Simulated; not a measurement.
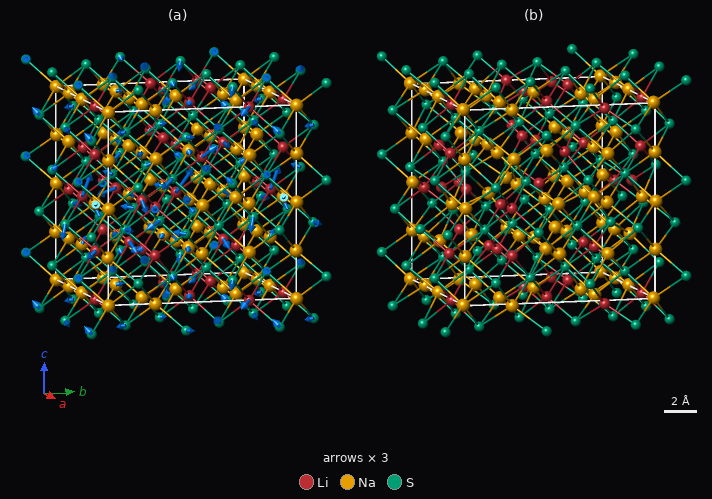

The structure of crystalline Li₂₄Na₄₀S₃₂ (a generated structure) before (left) and after (right) a relaxation, at one scale. The blue arrows give the displacements (the part carried along by the change of the cell is left out), magnified 3 times.

A ball-and-stick model of the cell of the calculation (origin shifted), seen slightly off an axis.

Computed with DFT, PBEsol, PAW, plane waves. Set-up: plane-wave cutoff 420 eV; k-point mesh 1 × 1 × 1; mesh shifted by (0.25, 0.25, 0.25); no spin polarisation; cell relaxed at fixed shape; force threshold 0.03 eV/Å; at most 80 steps.

Question: Summarise the run.

Answer: The atom that moves furthest relative to the cell is a Li atom (0.75 Å roughly along [−1 1 1]). By element the largest moves are Li 0.75 Å, S 0.44 Å, Na 0.30 Å. The volume changes by +3.5 %, with a = b = c 12.359 → 12.502 Å (+1.2 %). Some distances before and after: Li–S 2.690 → 3.850 Å, Li–S 2.691 → 3.674 Å, Li–S 2.699 → 3.612 Å, Li–S 2.687 → 3.533 Å. Near contacts open, among them: Li–S (2.62 → 3.44 Å), Li–S (2.69 → 3.53 Å), Li–S (2.69 → 3.67 Å), Li–S (2.69 → 3.85 Å). Bond angles that change, for instance: S–Na–S 109.6° → 95.9°, S–Na–S 109.8° → 123.2°, S–Na–S 108.5° → 121.8°. The space group stays P1 (No. 1). The energy falls by 30.5 meV per atom in 7 geometry steps. The largest force component goes from 1.2 to 0.011 eV/Å. Pressure: 1.30 GPa at the start and 0.00 GPa at the end.

Timing: the run behind this (96 atoms in its input) took 20 s of wall time on one NVIDIA H100 GPU, with 4 threads of AMD EPYC 7R13. Command: `dft run in.yaml --threads 4 --pin off --max-ram 42750MiB --runs-dir r --events-out ev --progress --plain --backend cuda --devices 0, --max-vram 37GiB`. The host was shared with other jobs. The program was a development build.
